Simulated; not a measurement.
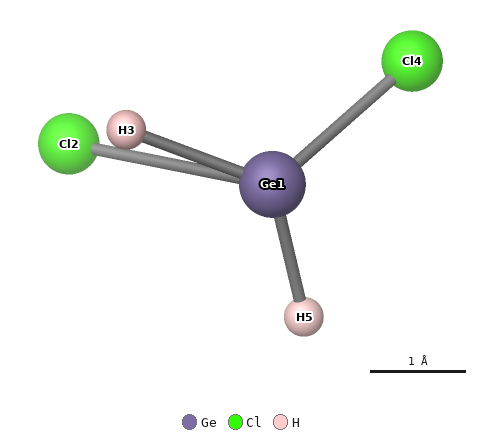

Figure 1. The input geometry (ball-and-stick view, seen at a tilt; atoms are numbered from 1 in the order of the input). Sticks mark near contacts. Bond lengths as drawn: Cl–Ge 2.16 to 2.54 Å and Ge–H 1.55 to 1.66 Å.

Run report: GeH2Cl2, molecular dynamics (part 1 of 3)

- system: GeH2Cl2
- method: RKS PBE0/def2-SVP

It belongs to a series of runs on one base structure; here: dynamics from the highest image of the converged band. Figures and captions count atoms from 1; the log counts them from 0 in places.

**Output**
```
Engine: dft, aarch64-unknown-linux-gnu
Functional definition: PBE0
  parameter a = 0.25
  parameter kappa = 0.804
  parameter beta = 0.06672455060314922
  exchange = (1 - a)*pbe_x(kappa = kappa, mu = beta*pi^2/3) + a*exact_x
  correlation = pbe_c(beta = beta)
792 factors; integrals over basis functions are off by at most 2.9e-4 eV
mean field evaluation 1: about -81564.9358 eV, gradient 1.8e1 eV
mean field evaluation 2: about -81563.8690 eV, gradient 2.7e1 eV
mean field evaluation 4: about -81565.6536 eV, gradient 1.1e0 eV
mean field evaluation 8: about -81565.6657 eV, gradient 1.2e-2 eV
mean field -81565.66565105 eV, -2997.4829254822 hartree, gradient 3.5e-5 eV, S^2 0.000000; 0 other end points of the search recorded, 0 dependent functions left out
the calculation of the forces begins
reference -81565.66567130 eV, -2997.4829262265 hartree; 34, 34 occupied and 44, 44 virtual orbitals, 792 factors
md step     0: t =     0.00 fs  T =   300.0 K  F+E_penalty+E_count = -81565.66565105 eV  E_kin = 0.116334 eV  conserved = -81565.54931705 eV  (25 SCF iters)
these checks for a lower state are left out or cut short: starts, cluster_reference, orbital_swaps, neighbouring_geometries, increment
792 factors; integrals over basis functions are off by at most 2.9e-4 eV
mean field evaluation 16: about -81565.6561 eV, gradient 5.3e-1 eV
mean field -81565.66499976 eV, -2997.4829015478 hartree, gradient 1.4e-5 eV, S^2 0.000000; 0 other end points of the search recorded, 0 dependent functions left out
the calculation of the forces begins
reference -81565.66502004 eV, -2997.4829022931 hartree; 34, 34 occupied and 44, 44 virtual orbitals, 792 factors
md step     1: t =     0.50 fs  T =   298.3 K  F+E_penalty+E_count = -81565.66499976 eV  E_kin = 0.115686 eV  conserved = -81565.54931404 eV  (25 SCF iters)
[... from here on the SCF iterations and repeated set-up lines of each step are left out, up to the last step ...]
md step     2: t =     1.00 fs  T =   292.5 K  F+E_penalty+E_count = -81565.66272938 eV  E_kin = 0.113426 eV  conserved = -81565.54930321 eV  (24 SCF iters)
md step     3: t =     1.50 fs  T =   283.0 K  F+E_penalty+E_count = -81565.65901248 eV  E_kin = 0.109726 eV  conserved = -81565.54928630 eV  (24 SCF iters)
md step     4: t =     2.00 fs  T =   270.4 K  F+E_penalty+E_count = -81565.65411785 eV  E_kin = 0.104852 eV  conserved = -81565.54926550 eV  (25 SCF iters)
md step     5: t =     2.50 fs  T =   255.6 K  F+E_penalty+E_count = -81565.64837659 eV  E_kin = 0.099133 eV  conserved = -81565.54924315 eV  (25 SCF iters)
md step     6: t =     3.00 fs  T =   239.6 K  F+E_penalty+E_count = -81565.64214488 eV  E_kin = 0.092923 eV  conserved = -81565.54922148 eV  (25 SCF iters)
md step     7: t =     3.50 fs  T =   223.2 K  F+E_penalty+E_count = -81565.63576823 eV  E_kin = 0.086566 eV  conserved = -81565.54920246 eV  (25 SCF iters)
md step     8: t =     4.00 fs  T =   207.2 K  F+E_penalty+E_count = -81565.62955027 eV  E_kin = 0.080363 eV  conserved = -81565.54918754 eV  (25 SCF iters)
md step     9: t =     4.50 fs  T =   192.3 K  F+E_penalty+E_count = -81565.62372907 eV  E_kin = 0.074551 eV  conserved = -81565.54917774 eV  (24 SCF iters)
md step    10: t =     5.00 fs  T =   178.7 K  F+E_penalty+E_count = -81565.61846125 eV  E_kin = 0.069288 eV  conserved = -81565.54917344 eV  (24 SCF iters)
md step    11: t =     5.50 fs  T =   166.7 K  F+E_penalty+E_count = -81565.61381537 eV  E_kin = 0.064641 eV  conserved = -81565.54917457 eV  (24 SCF iters)
md step    12: t =     6.00 fs  T =   156.3 K  F+E_penalty+E_count = -81565.60977384 eV  E_kin = 0.060593 eV  conserved = -81565.54918047 eV  (25 SCF iters)
md step    13: t =     6.50 fs  T =   147.1 K  F+E_penalty+E_count = -81565.60624366 eV  E_kin = 0.057054 eV  conserved = -81565.54919015 eV  (25 SCF iters)
md step    14: t =     7.00 fs  T =   138.9 K  F+E_penalty+E_count = -81565.60307446 eV  E_kin = 0.053873 eV  conserved = -81565.54920174 eV  (25 SCF iters)
md step    15: t =     7.50 fs  T =   131.2 K  F+E_penalty+E_count = -81565.60008467 eV  E_kin = 0.050871 eV  conserved = -81565.54921353 eV  (24 SCF iters)
md step    16: t =     8.00 fs  T =   123.4 K  F+E_penalty+E_count = -81565.59709127 eV  E_kin = 0.047868 eV  conserved = -81565.54922347 eV  (25 SCF iters)
md step    17: t =     8.50 fs  T =   115.3 K  F+E_penalty+E_count = -81565.59394288 eV  E_kin = 0.044713 eV  conserved = -81565.54922954 eV  (25 SCF iters)
md step    18: t =     9.00 fs  T =   106.6 K  F+E_penalty+E_count = -81565.59055145 eV  E_kin = 0.041321 eV  conserved = -81565.54923008 eV  (25 SCF iters)
md step    19: t =     9.50 fs  T =    97.2 K  F+E_penalty+E_count = -81565.58691818 eV  E_kin = 0.037694 eV  conserved = -81565.54922384 eV  (25 SCF iters)
md step    20: t =    10.00 fs  T =    87.5 K  F+E_penalty+E_count = -81565.58314998 eV  E_kin = 0.033939 eV  conserved = -81565.54921109 eV  (26 SCF iters)
md step    21: t =    10.50 fs  T =    78.1 K  F+E_penalty+E_count = -81565.57945932 eV  E_kin = 0.030266 eV  conserved = -81565.54919284 eV  (24 SCF iters)
md step    22: t =    11.00 fs  T =    69.6 K  F+E_penalty+E_count = -81565.57614713 eV  E_kin = 0.026976 eV  conserved = -81565.54917082 eV  (24 SCF iters)
md step    23: t =    11.50 fs  T =    63.0 K  F+E_penalty+E_count = -81565.57356929 eV  E_kin = 0.024421 eV  conserved = -81565.54914830 eV  (24 SCF iters)
md step    24: t =    12.00 fs  T =    59.2 K  F+E_penalty+E_count = -81565.57208753 eV  E_kin = 0.022959 eV  conserved = -81565.54912873 eV  (24 SCF iters)
md step    25: t =    12.50 fs  T =    59.1 K  F+E_penalty+E_count = -81565.57201496 eV  E_kin = 0.022900 eV  conserved = -81565.54911535 eV  (24 SCF iters)
md step    26: t =    13.00 fs  T =    63.1 K  F+E_penalty+E_count = -81565.57356538 eV  E_kin = 0.024455 eV  conserved = -81565.54911053 eV  (24 SCF iters)
md step    27: t =    13.50 fs  T =    71.4 K  F+E_penalty+E_count = -81565.57681653 eV  E_kin = 0.027701 eV  conserved = -81565.54911525 eV  (24 SCF iters)
md step    28: t =    14.00 fs  T =    84.0 K  F+E_penalty+E_count = -81565.58169525 eV  E_kin = 0.032566 eV  conserved = -81565.54912889 eV  (23 SCF iters)
md step    29: t =    14.50 fs  T =   100.2 K  F+E_penalty+E_count = -81565.58798744 eV  E_kin = 0.038838 eV  conserved = -81565.54914944 eV  (24 SCF iters)
md step    30: t =    15.00 fs  T =   119.1 K  F+E_penalty+E_count = -81565.59537024 eV  E_kin = 0.046196 eV  conserved = -81565.54917381 eV  (24 SCF iters)
md step    31: t =    15.50 fs  T =   139.9 K  F+E_penalty+E_count = -81565.60345961 eV  E_kin = 0.054261 eV  conserved = -81565.54919870 eV  (24 SCF iters)
md step    32: t =    16.00 fs  T =   161.5 K  F+E_penalty+E_count = -81565.61186287 eV  E_kin = 0.062642 eV  conserved = -81565.54922101 eV  (24 SCF iters)
md step    33: t =    16.50 fs  T =   183.1 K  F+E_penalty+E_count = -81565.62022763 eV  E_kin = 0.070989 eV  conserved = -81565.54923867 eV  (24 SCF iters)
md step    34: t =    17.00 fs  T =   203.8 K  F+E_penalty+E_count = -81565.62827805 eV  E_kin = 0.079028 eV  conserved = -81565.54925010 eV  (25 SCF iters)
md step    35: t =    17.50 fs  T =   223.3 K  F+E_penalty+E_count = -81565.63583731 eV  E_kin = 0.086582 eV  conserved = -81565.54925487 eV  (24 SCF iters)
md step    36: t =    18.00 fs  T =   241.3 K  F+E_penalty+E_count = -81565.64283376 eV  E_kin = 0.093580 eV  conserved = -81565.54925358 eV  (25 SCF iters)
md step    37: t =    18.50 fs  T =   258.0 K  F+E_penalty+E_count = -81565.64929337 eV  E_kin = 0.100046 eV  conserved = -81565.54924730 eV  (25 SCF iters)
md step    38: t =    19.00 fs  T =   273.6 K  F+E_penalty+E_count = -81565.65532271 eV  E_kin = 0.106085 eV  conserved = -81565.54923741 eV  (25 SCF iters)
md step    39: t =    19.50 fs  T =   288.5 K  F+E_penalty+E_count = -81565.66108628 eV  E_kin = 0.111861 eV  conserved = -81565.54922552 eV  (25 SCF iters)
md step    40: t =    20.00 fs  T =   303.2 K  F+E_penalty+E_count = -81565.66678218 eV  E_kin = 0.117568 eV  conserved = -81565.54921389 eV  (24 SCF iters)
md step    41: t =    20.50 fs  T =   318.3 K  F+E_penalty+E_count = -81565.67261462 eV  E_kin = 0.123412 eV  conserved = -81565.54920220 eV  (25 SCF iters)
md step    42: t =    21.00 fs  T =   334.2 K  F+E_penalty+E_count = -81565.67877690 eV  E_kin = 0.129585 eV  conserved = -81565.54919237 eV  (27 SCF iters)
md step    43: t =    21.50 fs  T =   351.3 K  F+E_penalty+E_count = -81565.68542985 eV  E_kin = 0.136245 eV  conserved = -81565.54918524 eV  (25 SCF iters)
md step    44: t =    22.00 fs  T =   370.1 K  F+E_penalty+E_count = -81565.69268853 eV  E_kin = 0.143507 eV  conserved = -81565.54918142 eV  (25 SCF iters)
md step    45: t =    22.50 fs  T =   390.5 K  F+E_penalty+E_count = -81565.70061238 eV  E_kin = 0.151431 eV  conserved = -81565.54918126 eV  (25 SCF iters)
md step    46: t =    23.00 fs  T =   412.6 K  F+E_penalty+E_count = -81565.70919983 eV  E_kin = 0.160015 eV  conserved = -81565.54918524 eV  (27 SCF iters)
md step    47: t =    23.50 fs  T =   436.3 K  F+E_penalty+E_count = -81565.71838535 eV  E_kin = 0.169192 eV  conserved = -81565.54919286 eV  (27 SCF iters)
md step    48: t =    24.00 fs  T =   461.2 K  F+E_penalty+E_count = -81565.72804144 eV  E_kin = 0.178838 eV  conserved = -81565.54920335 eV  (27 SCF iters)
md step    49: t =    24.50 fs  T =   486.8 K  F+E_penalty+E_count = -81565.73798508 eV  E_kin = 0.188767 eV  conserved = -81565.54921776 eV  (26 SCF iters)
md step    50: t =    25.00 fs  T =   512.5 K  F+E_penalty+E_count = -81565.74798093 eV  E_kin = 0.198745 eV  conserved = -81565.54923555 eV  (25 SCF iters)
md step    51: t =    25.50 fs  T =   537.7 K  F+E_penalty+E_count = -81565.75775176 eV  E_kin = 0.208496 eV  conserved = -81565.54925584 eV  (26 SCF iters)
md step    52: t =    26.00 fs  T =   561.4 K  F+E_penalty+E_count = -81565.76699184 eV  E_kin = 0.217714 eV  conserved = -81565.54927765 eV  (26 SCF iters)
md step    53: t =    26.50 fs  T =   583.0 K  F+E_penalty+E_count = -81565.77538579 eV  E_kin = 0.226087 eV  conserved = -81565.54929900 eV  (28 SCF iters)
md step    54: t =    27.00 fs  T =   601.7 K  F+E_penalty+E_count = -81565.78264017 eV  E_kin = 0.233323 eV  conserved = -81565.54931730 eV  (29 SCF iters)
md step    55: t =    27.50 fs  T =   616.8 K  F+E_penalty+E_count = -81565.78852992 eV  E_kin = 0.239202 eV  conserved = -81565.54932813 eV  (29 SCF iters)
md step    56: t =    28.00 fs  T =   628.3 K  F+E_penalty+E_count = -81565.79296589 eV  E_kin = 0.243640 eV  conserved = -81565.54932595 eV  (28 SCF iters)
md step    57: t =    28.50 fs  T =   636.4 K  F+E_penalty+E_count = -81565.79607476 eV  E_kin = 0.246769 eV  conserved = -81565.54930571 eV  (28 SCF iters)
md step    58: t =    29.00 fs  T =   642.1 K  F+E_penalty+E_count = -81565.79826886 eV  E_kin = 0.249004 eV  conserved = -81565.54926459 eV  (29 SCF iters)
md step    59: t =    29.50 fs  T =   647.4 K  F+E_penalty+E_count = -81565.80027008 eV  E_kin = 0.251063 eV  conserved = -81565.54920686 eV  (28 SCF iters)
md step    60: t =    30.00 fs  T =   654.7 K  F+E_penalty+E_count = -81565.80303720 eV  E_kin = 0.253893 eV  conserved = -81565.54914408 eV  (29 SCF iters)
md step    61: t =    30.50 fs  T =   666.6 K  F+E_penalty+E_count = -81565.80757742 eV  E_kin = 0.258482 eV  conserved = -81565.54909507 eV  (28 SCF iters)
md step    62: t =    31.00 fs  T =   684.9 K  F+E_penalty+E_count = -81565.81466219 eV  E_kin = 0.265584 eV  conserved = -81565.54907855 eV  (26 SCF iters)
md step    63: t =    31.50 fs  T =   710.3 K  F+E_penalty+E_count = -81565.82454409 eV  E_kin = 0.275438 eV  conserved = -81565.54910616 eV  (29 SCF iters)
md step    64: t =    32.00 fs  T =   741.7 K  F+E_penalty+E_count = -81565.83679536 eV  E_kin = 0.287621 eV  conserved = -81565.54917480 eV  (29 SCF iters)
md step    65: t =    32.50 fs  T =   776.5 K  F+E_penalty+E_count = -81565.85036845 eV  E_kin = 0.301102 eV  conserved = -81565.54926629 eV  (28 SCF iters)
md step    66: t =    33.00 fs  T =   811.1 K  F+E_penalty+E_count = -81565.86388089 eV  E_kin = 0.314527 eV  conserved = -81565.54935394 eV  (28 SCF iters)
md step    67: t =    33.50 fs  T =   842.3 K  F+E_penalty+E_count = -81565.87602456 eV  E_kin = 0.326612 eV  conserved = -81565.54941282 eV  (28 SCF iters)
md step    68: t =    34.00 fs  T =   867.8 K  F+E_penalty+E_count = -81565.88594859 eV  E_kin = 0.336520 eV  conserved = -81565.54942812 eV  (28 SCF iters)
md step    69: t =    34.50 fs  T =   887.3 K  F+E_penalty+E_count = -81565.89348937 eV  E_kin = 0.344091 eV  conserved = -81565.54939827 eV  (29 SCF iters)
md step    70: t =    35.00 fs  T =   902.2 K  F+E_penalty+E_count = -81565.89919705 eV  E_kin = 0.349863 eV  conserved = -81565.54933375 eV  (28 SCF iters)
md step    71: t =    35.50 fs  T =   915.3 K  F+E_penalty+E_count = -81565.90417875 eV  E_kin = 0.354929 eV  conserved = -81565.54925002 eV  (28 SCF iters)
md step    72: t =    36.00 fs  T =   930.1 K  F+E_penalty+E_count = -81565.90983616 eV  E_kin = 0.360670 eV  conserved = -81565.54916655 eV  (28 SCF iters)
md step    73: t =    36.50 fs  T =   950.2 K  F+E_penalty+E_count = -81565.91756012 eV  E_kin = 0.368459 eV  conserved = -81565.54910098 eV  (28 SCF iters)
md step    74: t =    37.00 fs  T =   978.3 K  F+E_penalty+E_count = -81565.92845010 eV  E_kin = 0.379384 eV  conserved = -81565.54906621 eV  (28 SCF iters)
md step    75: t =    37.50 fs  T =  1016.1 K  F+E_penalty+E_count = -81565.94309936 eV  E_kin = 0.394029 eV  conserved = -81565.54906987 eV  (28 SCF iters)
md step    76: t =    38.00 fs  T =  1063.4 K  F+E_penalty+E_count = -81565.96147035 eV  E_kin = 0.412358 eV  conserved = -81565.54911269 eV  (28 SCF iters)
md step    77: t =    38.50 fs  T =  1118.4 K  F+E_penalty+E_count = -81565.98288197 eV  E_kin = 0.433695 eV  conserved = -81565.54918732 eV  (28 SCF iters)
md step    78: t =    39.00 fs  T =  1178.1 K  F+E_penalty+E_count = -81566.00612246 eV  E_kin = 0.456844 eV  conserved = -81565.54927869 eV  (28 SCF iters)
md step    79: t =    39.50 fs  T =  1238.6 K  F+E_penalty+E_count = -81566.02968618 eV  E_kin = 0.480321 eV  conserved = -81565.54936564 eV  (28 SCF iters)
md step    80: t =    40.00 fs  T =  1296.3 K  F+E_penalty+E_count = -81566.05210629 eV  E_kin = 0.502682 eV  conserved = -81565.54942479 eV  (29 SCF iters)
md step    81: t =    40.50 fs  T =  1348.4 K  F+E_penalty+E_count = -81566.07231745 eV  E_kin = 0.522879 eV  conserved = -81565.54943838 eV  (25 SCF iters)
md step    82: t =    41.00 fs  T =  1393.9 K  F+E_penalty+E_count = -81566.08993541 eV  E_kin = 0.540534 eV  conserved = -81565.54940189 eV  (28 SCF iters)
md step    83: t =    41.50 fs  T =  1433.8 K  F+E_penalty+E_count = -81566.10532888 eV  E_kin = 0.555999 eV  conserved = -81565.54933019 eV  (28 SCF iters)
md step    84: t =    42.00 fs  T =  1470.3 K  F+E_penalty+E_count = -81566.11940191 eV  E_kin = 0.570145 eV  conserved = -81565.54925709 eV  (28 SCF iters)
md step    85: t =    42.50 fs  T =  1505.8 K  F+E_penalty+E_count = -81566.13312015 eV  E_kin = 0.583901 eV  conserved = -81565.54921913 eV  (28 SCF iters)
md step    86: t =    43.00 fs  T =  1541.4 K  F+E_penalty+E_count = -81566.14698161 eV  E_kin = 0.597742 eV  conserved = -81565.54923964 eV  (28 SCF iters)
md step    87: t =    43.50 fs  T =  1576.6 K  F+E_penalty+E_count = -81566.16068418 eV  E_kin = 0.611368 eV  conserved = -81565.54931597 eV  (28 SCF iters)
md step    88: t =    44.00 fs  T =  1608.5 K  F+E_penalty+E_count = -81566.17317165 eV  E_kin = 0.623751 eV  conserved = -81565.54942050 eV  (28 SCF iters)
md step    89: t =    44.50 fs  T =  1633.7 K  F+E_penalty+E_count = -81566.18303838 eV  E_kin = 0.633524 eV  conserved = -81565.54951481 eV  (28 SCF iters)
md step    90: t =    45.00 fs  T =  1649.2 K  F+E_penalty+E_count = -81566.18908725 eV  E_kin = 0.639520 eV  conserved = -81565.54956758 eV  (29 SCF iters)
md step    91: t =    45.50 fs  T =  1653.6 K  F+E_penalty+E_count = -81566.19078125 eV  E_kin = 0.641215 eV  conserved = -81565.54956620 eV  (29 SCF iters)
md step    92: t =    46.00 fs  T =  1647.6 K  F+E_penalty+E_count = -81566.18842151 eV  E_kin = 0.638905 eV  conserved = -81565.54951690 eV  (28 SCF iters)
md step    93: t =    46.50 fs  T =  1633.9 K  F+E_penalty+E_count = -81566.18304040 eV  E_kin = 0.633602 eV  conserved = -81565.54943799 eV  (28 SCF iters)
md step    94: t =    47.00 fs  T =  1616.3 K  F+E_penalty+E_count = -81566.17610553 eV  E_kin = 0.626754 eV  conserved = -81565.54935131 eV  (28 SCF iters)
```

Run time: the PBE0/def2-SVP dynamics run behind this (5 atoms in its input) took 4.4 min (wall time) on 2 threads of Arm Neoverse V2, with a peak memory of 0.17 GiB. The command was `dft run input.yaml --threads 2 --pin off --max-ram 3072MiB --backend cpu --events-out ev --progress --plain --runs-dir out`. The host was shared, so the time is rough. The program was a development build.
